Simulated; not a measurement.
## Simulated STM of 2 layers of LiCl on Cu(100)

What would an STM show on 2 layers of LiCl on Cu(100) at several biases?

Program: an electronic-structure code. Level of theory: plane-wave DFT, PBE-D3(BJ), built-in PAW, in the first sound run; inputs show where later runs differ. Results are calculated unless marked as measured.

## 1. The starting structure

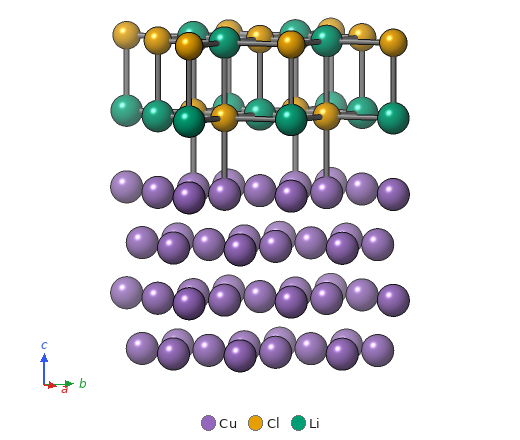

Start, viewed from the side, with the c axis up; copper purple, chlorine orange, lithium teal. 2×2×1 cells are drawn. Some periodic images of atoms are drawn too.

The cell holds 12 atoms: 8 Cu, 2 Cl and 2 Li. Its edges and angles: a = 3.635 Å, b = 3.635 Å, c = 27.585 Å, α = 90.0°, β = 90.0°, γ = 90.0°. Vacuum lies along c.

## 2. Relaxation

The structure is relaxed first, because levels and dipoles at a surface follow the positions of the outer atoms.

Input file input.yaml:

```yaml
crystal:
  lattice:
    - [3.63452886, 0.0, 0.0]
    - [0.0, 3.63452886, 0.0]
    - [0.0, 0.0, 27.585]
  atoms:
    - { symbol: Cu, position: [0.0, 0.5, 0.3081384811] }
    - { symbol: Cu, position: [0.5, 0.0, 0.3081384811] }
    - { symbol: Cu, position: [0.0, 0.0, 0.3735725938] }
    - { symbol: Cu, position: [0.5, 0.5, 0.3735725938] }
    - { symbol: Cu, position: [0.0, 0.5, 0.4390067065] }
    - { symbol: Cu, position: [0.5, 0.0, 0.4390067065] }
    - { symbol: Cu, position: [0.0, 0.0, 0.5044408193] }
    - { symbol: Cu, position: [0.5, 0.5, 0.5044408193] }
    - { symbol: Cl, position: [0.5, 0.5, 0.5986949429] }
    - { symbol: Li, position: [0.0, 0.0, 0.5986949429] }
    - { symbol: Cl, position: [0.0, 0.0, 0.6918615189] }
    - { symbol: Li, position: [0.5, 0.5, 0.6918615189] }
kpoints:
  mp_grid: { grid: [8, 8, 1] }
hamiltonian:
  xc: pbe
  dispersion: d3bj
scf:
  occupations: { method: fermi_dirac, width: 0.1 }
  convergence: { dr2_threshold: 1.0e-08 }
efield:
  axis: 3
  dipole_correction: true
  ramp_position: 0.97
  ramp_width: 0.06
relax:
  f_tol: 0.015
  max_steps: 90
  constraints: [{ sites: [0, 1, 2, 3] }]
output:
  write_potential: true
  write_density: true
  volumetric_format: npy
```

The run is started by

```sh
dft run input.yaml --threads 4 --pin off --max-ram 6144MiB --backend cpu --events-out ev --progress --plain --runs-dir out
```

Numbers of over 12 decimals in the logs are rounded to 6 here.

What it wrote:

```text
Engine: dft, x86_64-unknown-linux-gnu
Pseudopotentials: kind: paw
Pseudopotential: Cu, paw, valence charge 19, recommended cutoff 420 eV (normal), Cu.paw
Pseudopotential: Cl, paw, valence charge 7, recommended cutoff 420 eV (normal), Cl.paw
Pseudopotential: Li, paw, valence charge 3, recommended cutoff 420 eV (normal), Li.paw
Functional definition: PBE
  parameter kappa = 0.804
  parameter beta = 0.066725
  exchange = pbe_x(kappa = kappa, mu = beta*pi^2/3)
  correlation = pbe_c(beta = beta)
Crystal: 12 atoms, lattice volume = 364.392 Å³
Basis set: ecut = 420 eV, 7077 PW (Γ), exchange–correlation on 50×50×384 points (8 copies of the dense FFT grid, shifted against one another)
Bands: 104, of which v1, the nominal top of the filled ones, is band 86 counted from 1 (85 counted from 0)
Symmetry: 8 space group operations
Space group: P4mm (ITA 99), of the structure as read, at distance tolerance 7.1e-5 Å
k-points: 15 of 64
Non-local potential: Cu, projectors of the file, l = 0: 3, l = 1: 2, l = 2: 3, l = 3: 1
Non-local potential: Cl, projectors of the file, l = 0: 2, l = 1: 2, l = 2: 2
Non-local potential: Li, projectors of the file, l = 0: 3, l = 1: 2, l = 2: 1
PAW form: soft (Blöchl's): semilocal exchange-correlation on the pseudo side does not see the compensation charge
PAW one-centre angular grid: Cu, 590 points (default); XC on 64 Gauss nodes
PAW one-centre angular grid: Cl, 110 points (default); XC on 64 Gauss nodes
PAW one-centre angular grid: Li, 110 points (default); XC on 64 Gauss nodes
Initial density: superposition of atomic densities (neutral atoms: chi_scale 0, normalization atom), corrected by the library's trained network
Initial wavefunctions: pseudopotential atomic-orbital guess
Functional: x = pbe(κ = 0.804, μ = 0.219515), c = pbe(β = 0.066725)
SCF iter   1: F=—  HF=-55578.602846 eV  |F-HF|=—  |Δ(HF+E_count)|=         —  Δρ=1.32e-3  dr2=2.22e-2  ethr=1.77e-3  p=0.093 e·Å  D=4.59e-2 V/Å  ΔV_dip=-1.27 eV  dr2_dipole=7.48e-4  V_vac-E_F(+/−)=3.20/4.47 eV  ⟨swp⟩=7.6  Hψ=6580  notcnv=0  defer=73
efield: sawtooth ramp at fractional position 0.9700 (set: `efield.ramp_position`, or a place that a band, a saddle search or an elastic batch's reference lends), width 0.0600; the density the first Hamiltonian is built on has a dipole p = 0.093 e·Å; the dipole correction subtracts the counter field D = 4.59e-2 V/Å, which shifts the + side's vacuum level by -1.27 eV against the − side's; the planar-averaged density in the ramp window peaks in size at 4.1e-5 e/Å³
preconditioner: auto → LDOS  [metal: Δε(μ)=0.036 eV  Ē_g=8.109 eV  σ=0.100 eV  W_gap=0.09  n_scr=80 (ndim 8)  ℏωp=19.8 eV  f_vac=0.516  D(μ)=3.48/eV (n_scr^D=10)  β→1.0]
SCF iter   2: F=—  HF=-55578.614595 eV  |F-HF|=—  |Δ(HF+E_count)|=   1.17e-2  Δρ=2.14e-3  dr2=1.45e-2  ethr=1.29e-5  p=0.122 e·Å  D=6.06e-2 V/Å  ΔV_dip=-1.67 eV  dr2_dipole=9.70e-4  V_vac-E_F(+/−)=2.81/4.48 eV  ⟨swp⟩=2.5  Hψ=3200  notcnv=0  defer=117
SCF iter   3: F=—  HF=-55578.611288 eV  |F-HF|=—  |Δ(HF+E_count)|=   3.31e-3  Δρ=5.70e-4  dr2=7.82e-4  ethr=8.43e-6  p=0.109 e·Å  D=5.40e-2 V/Å  ΔV_dip=-1.49 eV  dr2_dipole=5.85e-5  V_vac-E_F(+/−)=2.99/4.48 eV  ⟨swp⟩=2.0  Hψ=2178  notcnv=0  defer=117
SCF iter   4: F=—  HF=-55578.611296 eV  |F-HF|=—  |Δ(HF+E_count)|=   7.55e-6  Δρ=5.54e-4  dr2=1.04e-3  ethr=4.54e-7  p=0.106 e·Å  D=5.28e-2 V/Å  ΔV_dip=-1.46 eV  dr2_dipole=6.65e-6  V_vac-E_F(+/−)=3.02/4.48 eV  ⟨swp⟩=2.8  Hψ=2808  notcnv=0  defer=117
SCF iter   5: F=—  HF=-55578.611220 eV  |F-HF|=—  |Δ(HF+E_count)|=   7.59e-5  Δρ=2.39e-4  dr2=2.55e-4  ethr=4.54e-7  p=0.108 e·Å  D=5.37e-2 V/Å  ΔV_dip=-1.48 eV  dr2_dipole=9.77e-6  V_vac-E_F(+/−)=3.00/4.48 eV  ⟨swp⟩=2.0  Hψ=1893  notcnv=0  defer=117
SCF iter   6: F=—  HF=-55578.611212 eV  |F-HF|=—  |Δ(HF+E_count)|=   8.50e-6  Δρ=8.23e-5  dr2=2.84e-5  ethr=1.49e-7  p=0.108 e·Å  D=5.38e-2 V/Å  ΔV_dip=-1.48 eV  dr2_dipole=1.21e-6  V_vac-E_F(+/−)=3.00/4.48 eV  ⟨swp⟩=2.1  Hψ=1952  notcnv=0  defer=117
SCF iter   7: F=—  HF=-55578.611075 eV  |F-HF|=—  |Δ(HF+E_count)|=   1.36e-4  Δρ=4.07e-5  dr2=5.34e-6  ethr=1.65e-8  p=0.108 e·Å  D=5.38e-2 V/Å  ΔV_dip=-1.48 eV  dr2_dipole=1.40e-8  V_vac-E_F(+/−)=3.00/4.48 eV  ⟨swp⟩=2.0  Hψ=2262  notcnv=0  defer=117
SCF iter   8: F=—  HF=-55578.610842 eV  |F-HF|=—  |Δ(HF+E_count)|=   2.33e-4  Δρ=9.13e-6  dr2=3.70e-7  ethr=3.11e-9  p=0.108 e·Å  D=5.38e-2 V/Å  ΔV_dip=-1.49 eV  dr2_dipole=1.93e-8  V_vac-E_F(+/−)=3.00/4.48 eV  ⟨swp⟩=2.0  Hψ=2151  notcnv=0  defer=114
SCF iter   9: F=—  HF=-55578.610844 eV  |F-HF|=—  |Δ(HF+E_count)|=   2.13e-6  Δρ=6.40e-6  dr2=9.32e-8  ethr=2.15e-10  p=0.108 e·Å  D=5.38e-2 V/Å  ΔV_dip=-1.49 eV  dr2_dipole=1.61e-9  V_vac-E_F(+/−)=3.00/4.49 eV  ⟨swp⟩=2.1  Hψ=2198  notcnv=0  defer=114
SCF iter  10: F=—  HF=-55578.610845 eV  |F-HF|=—  |Δ(HF+E_count)|=   2.86e-7  Δρ=2.48e-6  dr2=1.84e-8  ethr=5.42e-11  p=0.108 e·Å  D=5.38e-2 V/Å  ΔV_dip=-1.49 eV  dr2_dipole=1.28e-10  V_vac-E_F(+/−)=3.00/4.49 eV  ⟨swp⟩=2.0  Hψ=2123  notcnv=0  defer=114
SCF iter  11: F=-55578.610845 eV  HF=-55578.610845 eV  |F-HF|=1.62e-8  |Δ(HF+E_count)|=   9.92e-8  Δρ=1.37e-6  dr2=6.17e-9  ethr=5.81e-12  p=0.108 e·Å  D=5.38e-2 V/Å  ΔV_dip=-1.49 eV  dr2_dipole=4.85e-11  V_vac-E_F(+/−)=3.00/4.49 eV  ⟨swp⟩=8.7  Hψ=9670  notcnv=0
SCF 1 converged in 11 iterations: F = -55578.610845 eV  dr2 = 6.17e-9
  greatest PAW one-centre occupation: 1.000 electrons in one spin orbital (limit 2), on the Cu atom at site 0 (counted from 0), in its partial waves of l = 0
relax step   1: F+E_penalty+E_count = -55578.61084471 eV  Δ(F+E_penalty+E_count) = +0.000e0 eV  max|allowed force component| = 9.032e-1 eV/Å  Δτ_max = 0.0000 Å  (11 SCF iters, accepted)
Initial density: handed on by an earlier stage of this run
Initial wavefunctions: those handed on with the density
iter 1 solved again at ethr=5.81e-5 eV; its pass at ethr=3.10e-3 eV (dr2=1.00e-1 eV) is discarded
SCF iter   1: F=—  HF=-55578.715335 eV  |F-HF|=—  |Δ(HF+E_count)|=         —  Δρ=4.21e-3  dr2=8.73e-2  ethr=5.81e-5  p=0.108 e·Å  D=5.38e-2 V/Å  ΔV_dip=-1.49 eV  dr2_dipole=2.76e-4  V_vac-E_F(+/−)=2.99/4.48 eV  ⟨swp⟩=1.7  Hψ=5187  notcnv=0  defer=114
[...]
SCF iter  12: F=-55578.731603 eV  HF=-55578.731603 eV  |F-HF|=3.14e-8  |Δ(HF+E_count)|=   3.07e-8  Δρ=8.50e-7  dr2=2.31e-9  ethr=5.81e-12  p=0.070 e·Å  D=3.47e-2 V/Å  ΔV_dip=-0.96 eV  dr2_dipole=1.18e-10  V_vac-E_F(+/−)=3.53/4.49 eV  ⟨swp⟩=8.6  Hψ=9437  notcnv=0
SCF 3 converged in 12 iterations: F = -55578.731603 eV  dr2 = 2.31e-9
relax step   3: F+E_penalty+E_count = -55578.73160320 eV  Δ(F+E_penalty+E_count) = -3.606e-2 eV  max|allowed force component| = 4.930e-2 eV/Å  Δτ_max = 0.1349 Å  (12 SCF iters, accepted)
SCF iter   1: F=—  HF=-55578.733069 eV  |F-HF|=—  |Δ(HF+E_count)|=         —  Δρ=4.34e-4  dr2=8.64e-4  ethr=6.14e-6  p=0.070 e·Å  D=3.47e-2 V/Å  ΔV_dip=-0.96 eV  dr2_dipole=1.76e-6  V_vac-E_F(+/−)=3.53/4.49 eV  ⟨swp⟩=2.6  Hψ=2883  notcnv=0  defer=124
efield: sawtooth ramp at fractional position 0.9700 (set: `efield.ramp_position`, or a place that a band, a saddle search or an elastic batch's reference lends), width 0.0600; the density the first Hamiltonian is built on has a dipole p = 0.070 e·Å; the dipole correction subtracts the counter field D = 3.47e-2 V/Å, which shifts the + side's vacuum level by -0.96 eV against the − side's; the planar-averaged density in the ramp window peaks in size at 1.8e-5 e/Å³
preconditioner: auto → LDOS  [metal: Δε(μ)=0.143 eV  Ē_g=8.286 eV  σ=0.100 eV  W_gap=0.31  n_scr=80 (ndim 8)  ℏωp=19.8 eV  f_vac=0.519  D(μ)=3.16/eV (n_scr^D=10)  β→1.0]
SCF iter   2: F=—  HF=-55578.733268 eV  |F-HF|=—  |Δ(HF+E_count)|=   2.00e-4  Δρ=6.05e-4  dr2=1.76e-3  ethr=5.02e-7  p=0.068 e·Å  D=3.39e-2 V/Å  ΔV_dip=-0.93 eV  dr2_dipole=4.24e-5  V_vac-E_F(+/−)=3.55/4.49 eV  ⟨swp⟩=3.0  Hψ=2953  notcnv=0  defer=123
SCF iter   3: F=—  HF=-55578.732847 eV  |F-HF|=—  |Δ(HF+E_count)|=   4.22e-4  Δρ=4.40e-4  dr2=4.61e-4  ethr=5.02e-7  p=0.071 e·Å  D=3.54e-2 V/Å  ΔV_dip=-0.98 eV  dr2_dipole=2.39e-6  V_vac-E_F(+/−)=3.51/4.49 eV  ⟨swp⟩=2.7  Hψ=2739  notcnv=0  defer=123
SCF iter   4: F=—  HF=-55578.732756 eV  |F-HF|=—  |Δ(HF+E_count)|=   9.05e-5  Δρ=4.48e-5  dr2=1.52e-5  ethr=2.68e-7  p=0.071 e·Å  D=3.51e-2 V/Å  ΔV_dip=-0.97 eV  dr2_dipole=2.83e-7  V_vac-E_F(+/−)=3.52/4.49 eV  ⟨swp⟩=2.0  Hψ=2375  notcnv=0  defer=123
SCF iter   5: F=—  HF=-55578.732661 eV  |F-HF|=—  |Δ(HF+E_count)|=   9.54e-5  Δρ=3.07e-5  dr2=2.70e-6  ethr=8.83e-9  p=0.070 e·Å  D=3.50e-2 V/Å  ΔV_dip=-0.96 eV  dr2_dipole=4.54e-7  V_vac-E_F(+/−)=3.52/4.49 eV  ⟨swp⟩=2.5  Hψ=2282  notcnv=0  defer=123
SCF iter   6: F=—  HF=-55578.732434 eV  |F-HF|=—  |Δ(HF+E_count)|=   2.26e-4  Δρ=1.13e-5  dr2=3.81e-7  ethr=1.57e-9  p=0.071 e·Å  D=3.50e-2 V/Å  ΔV_dip=-0.97 eV  dr2_dipole=2.99e-8  V_vac-E_F(+/−)=3.52/4.49 eV  ⟨swp⟩=2.0  Hψ=2201  notcnv=0  defer=123
SCF iter   7: F=—  HF=-55578.732434 eV  |F-HF|=—  |Δ(HF+E_count)|=   1.57e-7  Δρ=4.35e-6  dr2=5.37e-8  ethr=2.21e-10  p=0.071 e·Å  D=3.51e-2 V/Å  ΔV_dip=-0.97 eV  dr2_dipole=1.49e-9  V_vac-E_F(+/−)=3.52/4.49 eV  ⟨swp⟩=2.1  Hψ=2170  notcnv=0  defer=123
SCF iter   8: F=-55578.732434 eV  HF=-55578.732434 eV  |F-HF|=7.50e-8  |Δ(HF+E_count)|=   7.41e-8  Δρ=1.47e-6  dr2=5.93e-9  ethr=5.81e-12  p=0.071 e·Å  D=3.51e-2 V/Å  ΔV_dip=-0.97 eV  dr2_dipole=6.44e-10  V_vac-E_F(+/−)=3.52/4.49 eV  ⟨swp⟩=7.1  Hψ=10546  notcnv=0
SCF 4 converged in 8 iterations: F = -55578.732434 eV  dr2 = 5.93e-9
relax step   4: F+E_penalty+E_count = -55578.73243448 eV  Δ(F+E_penalty+E_count) = -8.313e-4 eV  max|allowed force component| = 1.289e-2 eV/Å  Δτ_max = 0.0110 Å  (8 SCF iters, accepted)
NSCF: frozen V_eff on 15 k-points
the band table was solved once a step of the walk had ended and its energy, with any forces and stress, was formed, with the checks that follow a solve (8361 applications of the Hamiltonian). They found nothing against the state; the energy, forces and stress were not computed again (output.eigenvalues in the input reference)
WARN: The input density's exchange-correlation potential varies sharply where the density is thin. Do not read a vacuum level from v_tot or v_xc, or from such a field of the output density. On a cell that repeats whose density bears no net charge and no dipole along the vacuum's axis use v_es (v_loc + v_h of the components); under efield.dipole_correction with no amplitude use v_es + v_field, which holds any external [...]
SCF converged after 8 iterations
Free energy (F): -55578.732434 eV
Harris-Foulkes:  -55578.732434 eV  (|F-HF|=7.50e-8)
Internal energy: -55578.630378 eV  (E = F + TS)
E sigma→0 (E₀):  -55578.681406 eV
Entropy (-TS):   -0.102056 eV (-8.505 meV/atom)
Fermi energy:    3.120840 eV
Dipole field:    D = 0.035081 V/Å  (p = 0.070645 e·Å, saw-weighted, corrected)
Work function:   Φ+ = 3.5192 eV   Φ− = 4.4869 eV
Levels:          The Fermi level and band energies are counted from a zero that moves with the ramp; work functions are not
--- Per-component energies (eV) ---
  E_band       = -5168.826176
  E_kinetic    = 2764.939826
  E_local      = -443038.713801  (includes V_loc(G=0)·N_el)
  E_nonlocal   = 3123.309219
  E_hartree    = 218409.970582
  E_xc         = -948.377076
  E_vxc        = -1190.953220  (∫ρ·V_xc dr)
  E_paw        = -14676.967830  (= ΣΔE_a)
  E_vpaw       = -3658.585580  (= ΣTr[D̂ρ^β])
  E_aug_tail   = 0.002412  (compensation charges beyond the density's cutoff)
  E_efield     = 0.001239  (sawtooth field / dipole correction)
  E_vefield    = 11.247399  (∫n·V_field dr)
  E_ewald      = 178791.544363
  E_disp       = -4.339313  (pairwise vdW)
  E_smearing   = -0.102056  (= −TS)
  E_closure    = -0.000000  (closes the sum)
  Σ components = -55578.732434   (vs F -55578.732434, Δ=0.00e0)
--- Forces (eV/Å), atoms counted from 1 ---
  atom   1  Cu     0.00000000    -0.00000000     0.34943498
  atom   2  Cu     0.00000000     0.00000000     0.34943498
  atom   3  Cu    -0.00000000    -0.00000000    -0.36505869
  atom   4  Cu    -0.00000000    -0.00000000    -0.33177707
  atom   5  Cu     0.00000000     0.00000000     0.00335059
  atom   6  Cu    -0.00000000     0.00000000     0.00335059
  atom   7  Cu    -0.00000000     0.00000000    -0.01256299
  atom   8  Cu     0.00000000     0.00000000     0.01289413
  atom   9  Cl    -0.00000000     0.00000000    -0.00686373
  atom  10  Li    -0.00000000     0.00000000    -0.01227754
  atom  11  Cl     0.00000000     0.00000000     0.00427381
  atom  12  Li     0.00000000    -0.00000000     0.00586218
  max |Σ_I F_I| component: 6.13e-5 eV/Å
--- Band table (eV; the first three rows and the last of 15) ---
  k-point 0: bands = [... 82 lower, 1.6846, 1.8733, 2.0539, 3.0465, 4.6175, 5.3872, 5.3872, 5.6345, ... 14 higher]
  k-point 1: bands = [... 82 lower, 1.7179, 1.7749, 1.9347, 3.3128, 4.3256, 4.9476, 5.7782, 5.7888, ... 14 higher]
  k-point 2: bands = [... 82 lower, 1.6539, 1.7397, 2.0401, 2.6884, 3.9084, 4.4038, 5.7025, 6.1751, ... 14 higher]
  k-point 14: bands = [... 82 lower, 2.6006, 2.7679, 2.7679, 2.7980, 2.9325, 2.9325, 3.0768, 3.0792, ... 14 higher]
--- Relaxed structure (4 steps of the walk, 4 accepted, 0 SCFs on fresh bases) ---
  F+E_penalty+E_count = -55578.73243448 eV   max|allowed force component| = 1.289e-2 eV/Å
  atoms:
    - { symbol: Cu, position: [0.0, 0.5, 0.308138] }
    - { symbol: Cu, position: [0.5, 0.0, 0.308138] }
    - { symbol: Cu, position: [0.0, 0.0, 0.373573] }
    - { symbol: Cu, position: [0.5, 0.5, 0.373573] }
    - { symbol: Cu, position: [-2.2843994121456324e-18, 0.5, 0.437458] }
    - { symbol: Cu, position: [0.5, 0, 0.437458] }
    - { symbol: Cu, position: [-1.025733076587153e-17, 0.0, 0.497485] }
    - { symbol: Cu, position: [0.5, 0.5, 0.501970] }
    - { symbol: Cl, position: [0.5, 0.5, 0.596812] }
    - { symbol: Li, position: [2.3283307313285997e-18, 0.0, 0.600274] }
    - { symbol: Cl, position: [-2.134289619381464e-18, 0.0, 0.690414] }
    - { symbol: Li, position: [0.5, 0.5, 0.683463] }
```

The job ended after 51 s (4 threads of AMD EPYC 7B13 (Zen 3), shared host; peak memory 1.3 GiB).

This run has no spin polarisation, although Cu can carry a moment.

Relaxation path:

```tsv
step	energy less that of the first step (eV)	largest force component (eV/Å)
1	0.0000	0.9032
2	-0.0847	0.5061
3	-0.1208	0.0493
4	-0.1216	0.0129
```

The run keeps the 8 symmetry operations that it works with, so distortions that break them were not tested.

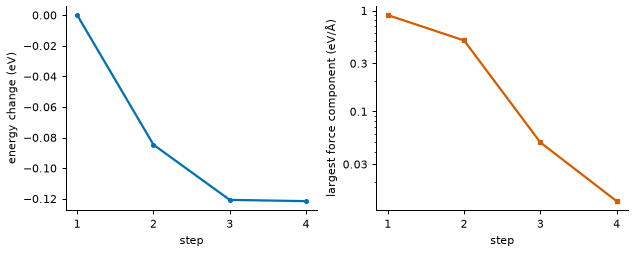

Energy and largest force along the relaxation.

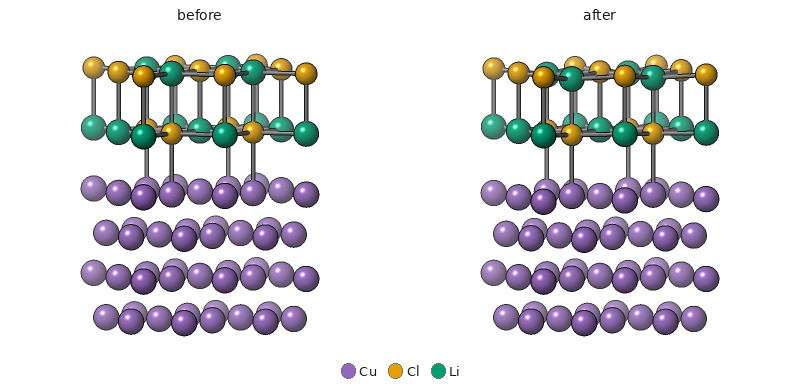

The structure before and after the relaxation, drawn at the same scale.

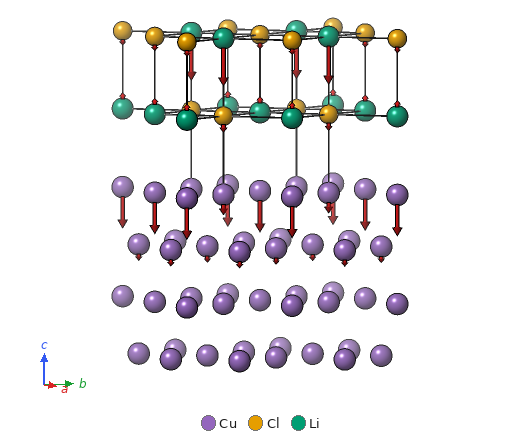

Displacements in the relaxation, exaggerated; the longest in the cell stands for 0.23 Å. 2×2×1 cells are drawn. Some periodic images of atoms are drawn too.

The atoms that moved most (Å):

```tsv
atom	dx	dy	dz	length
Li12	0.000	0.000	-0.232	0.232
Cu7	0.000	0.000	-0.192	0.192
Cu8	0.000	0.000	-0.068	0.068
Cl9	0.000	0.000	-0.052	0.052
Li10	0.000	0.000	0.044	0.044
Cu5	0.000	0.000	-0.043	0.043
Cu6	0.000	0.000	-0.043	0.043
Cl11	0.000	0.000	-0.040	0.040
```

This step gave:

| Property | Result |
| --- | --- |
| energy at zero smearing | -55578.6814 eV |
| work function, upper face | 3.519 eV |
| work function, lower face | 4.487 eV |
| dipole along the normal | 0.07064 e·Å |
| step between the vacuum levels | -0.9677 eV |

The relaxation took 4 steps and lowered the energy by 0.12 eV; the largest force on the free atoms ends at 0.013 eV/Å.

The work function of the upper face is 3.52 eV.

[end of part 1 of 3]

[Logs are printed without paths, hosts, clocks, repeated set-up lines and the standing remarks that a program may print on its own settings, such as how far it seeks lower states.]

[Hosts, paths, dates, database ids (printed as entryN), source tags and the programs' standing remarks are cut or masked in the printed files.]
